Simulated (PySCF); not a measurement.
# doublet C2H4O−: levels of theory compared

Wanted: a comparison of 6 runs (U-r2SCAN/def2-SVPD, U-revPBE/def2-SVPD, U-wB97M-V/def2-SVPD, UB2PLYP/def2-SVPD, UCAM-B3LYP/def2-SVPD, UM06-L/def2-SVPD) of doublet C2H4O−. Input form: a Python script.

The results are computed with PySCF 2.14.0.

1 further run of the same task is left out (set aside as unsound or not needed). Runs told in other sessions of the task aren't counted.

### 1 Starting point

C2H4O−: 7 atoms, total charge -1, spin state doublet. As SMILES of the parent species, `CC=O`. The shape is that of a GFN2-xTB optimisation. That shape belongs to the parent species and isn't relaxed for this state.

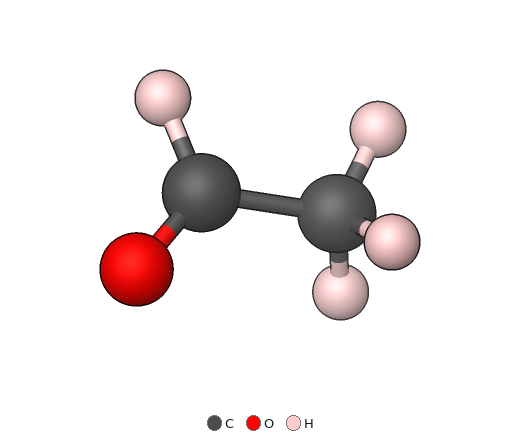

The structure, seen from a chosen angle (carbon dark grey, oxygen red, hydrogen pink).

### 2 A single-point energy at U-r2SCAN/def2-SVPD (run 1)

calc.py

```python
from pyscf import gto, dft

mol = gto.Mole()
mol.atom = '''
C     -0.508020     0.328100    -0.228290
C      0.673160    -0.419700     0.312500
O      1.208210    -1.341800    -0.233890
H     -1.346990    -0.359890    -0.325590
H     -0.276690     0.690390    -1.228750
H     -0.789060     1.158230     0.410870
H      1.039390    -0.055330     1.293150
'''
mol.charge = -1
mol.verbose = 3
mol.spin = 1
mol.max_memory = 1860
mol.basis = 'def2-svpd'
mol.build()

calc0 = dft.UKS(mol)
calc0.xc = 'r2scan'
calc0.grids.level = 5
calc0.conv_tol = 1e-10
calc0.kernel()
if not calc0.converged:
    calc0 = calc0.newton().run(calc0.mo_coeff, calc0.mo_occ)

etot = calc0.e_tot
print('E = %.10f Eh' % etot)
```

Launch:

```
$ OMP_NUM_THREADS=1 python calc.py
```

The log of the run:

```text
WARN: HOMO -0.122770175627564 >= LUMO -0.122770175627565

converged SCF energy = -153.583952451191  <S^2> = 0.75560703  2S+1 = 2.0055992
E = -153.5839524512 Eh
```

Run time: 70 s. Hardware: 1 thread of Intel Xeon Platinum 8259CL at 2.50GHz (Skylake/Cascade Lake), shared host; peak memory 0.54 GiB.

### 3 A single-point energy at U-revPBE/def2-SVPD (run 2)

job.py

```python
from pyscf import gto, dft

molecule = gto.Mole()
molecule.atom = [
    ('C', (-0.508020, 0.328100, -0.228290)),
    ('C', (0.673160, -0.419700, 0.312500)),
    ('O', (1.208210, -1.341800, -0.233890)),
    ('H', (-1.346990, -0.359890, -0.325590)),
    ('H', (-0.276690, 0.690390, -1.228750)),
    ('H', (-0.789060, 1.158230, 0.410870)),
    ('H', (1.039390, -0.055330, 1.293150)),
]
molecule.verbose = 4
molecule.max_memory = 1860
molecule.charge = -1
molecule.spin = 1
molecule.basis = 'def2-svpd'
molecule.build()

mf = dft.UKS(molecule, xc='revpbe')
mf.conv_tol = 1e-10
mf.grids.level = 5
mf.kernel()
if not mf.converged:
    mf = mf.newton().run(mf.mo_coeff, mf.mo_occ)

energy = mf.e_tot
print('Final energy', energy)
```

Launch:

```
$ OMP_NUM_THREADS=1 python job.py
```

The log of the run:

```text
PySCF version 2.14.0

[... 115 lines left out ...]
converged SCF energy = -153.631581871381  <S^2> = 0.75230507  2S+1 = 2.0023037
Final energy -153.631581871381
```

Wall time 28 s (1 thread of Intel Xeon Platinum 8259CL at 2.50GHz (Skylake/Cascade Lake), shared host); peak memory 0.48 GiB.

Runs 3 to 4 aren't shown in full; the table further down has their settings and results.

### 4 A single-point energy at UCAM-B3LYP/def2-SVPD (run 5)

input.py

```python
from pyscf import gto, dft

mol = gto.M(
    atom=[
    ('C', (-0.508020, 0.328100, -0.228290)),
    ('C', (0.673160, -0.419700, 0.312500)),
    ('O', (1.208210, -1.341800, -0.233890)),
    ('H', (-1.346990, -0.359890, -0.325590)),
    ('H', (-0.276690, 0.690390, -1.228750)),
    ('H', (-0.789060, 1.158230, 0.410870)),
    ('H', (1.039390, -0.055330, 1.293150)),
],
    charge=-1,
    verbose=4,
    max_memory=1860,
    basis='def2-svpd',
    spin=1,
)

ks = dft.UKS(mol)
ks.xc = 'cam-b3lyp'
ks.grids.level = 5
ks.conv_tol = 1e-10
ks.kernel()
if not ks.converged:
    ks = ks.newton().run(ks.mo_coeff, ks.mo_occ)

etot = ks.e_tot
print('E(%s) = %.9f' % ('CAM-B3LYP', etot))
```

Launch:

```
$ OMP_NUM_THREADS=1 python input.py
```

The log of the run:

```text
PySCF version 2.14.0

[... 56 lines left out ...]
WARN: HOMO -0.0813929674800953 >= LUMO -0.0813929674800935
[... 5 lines left out ...]
WARN: HOMO 0.220649423948832 >= LUMO 0.220949055812702
[... 66 lines left out ...]
converged SCF energy = -153.603864358345  <S^2> = 0.75408634  2S+1 = 2.0040822
E(CAM-B3LYP) = -153.603864358
```

Wall time 49 s (1 thread of Intel Xeon Platinum 8259CL at 2.50GHz (Skylake/Cascade Lake), shared host); peak memory 0.48 GiB.

### 5 The energy at UM06-L/def2-SVPD (run 6)

calc.py

```python
from pyscf import gto, dft

molecule = gto.M(
    atom=[
    ('C', (-0.508020, 0.328100, -0.228290)),
    ('C', (0.673160, -0.419700, 0.312500)),
    ('O', (1.208210, -1.341800, -0.233890)),
    ('H', (-1.346990, -0.359890, -0.325590)),
    ('H', (-0.276690, 0.690390, -1.228750)),
    ('H', (-0.789060, 1.158230, 0.410870)),
    ('H', (1.039390, -0.055330, 1.293150)),
],
    charge=-1,
    max_memory=1860,
    basis='def2-svpd',
    spin=1,
    verbose=3,
)

myscf = dft.UKS(molecule)
myscf.xc = 'm06-l'
myscf.grids.level = 5
myscf.conv_tol = 1e-10
myscf.kernel()
if not myscf.converged:
    myscf = myscf.newton().run(myscf.mo_coeff, myscf.mo_occ)

e_final = myscf.e_tot
print('E = %.10f Eh' % e_final)
```

Launch:

```
$ OMP_NUM_THREADS=1 python calc.py
```

The log of the run:

```text
converged SCF energy = -153.64441804423  <S^2> = 0.75493156  2S+1 = 2.0049255
E = -153.6444180442 Eh
```

Run time: 68 s. Hardware: 1 thread of Intel Xeon Platinum 8259CL at 2.50GHz (Skylake/Cascade Lake), shared host; peak memory 0.54 GiB.

### 6 Overview of the runs

```csv
run,level,nlc grid,frozen core orbitals,energy (Eh),HOMO energy (eV),LUMO energy (eV),⟨S²⟩,wall time
1,U-r2SCAN/def2-SVPD,–,–,-153.583952,4.40,5.21,0.756,70 s
2,U-revPBE/def2-SVPD,–,–,-153.631582,4.37,4.58,0.752,28 s
3,U-wB97M-V/def2-SVPD,1,–,-153.599062,1.58,6.25,0.753,2.7 min
4,UB2PLYP/def2-SVPD,–,3,-153.516711,2.60,5.89,0.758,37 s
5,UCAM-B3LYP/def2-SVPD,–,–,-153.603864,2.31,5.88,0.754,49 s
6,UM06-L/def2-SVPD,–,–,-153.644418,4.69,5.43,0.755,68 s
```

### 7 Summary of results

```
                                 quantity          value
                      run 6: total energy  -153.64442 Eh
run 6: HOMO energy (highest over α and β)        4.69 eV
 run 6: LUMO energy (lowest over α and β)        5.43 eV
                              run 6: ⟨S²⟩          0.755
```

What this shows: Totals of different functionals can't be ranked against each other. In all runs the HOMO lies above zero, from self-interaction, a short basis or an electron that isn't bound. All runs together took 6.9 min, the longest 2.7 min.
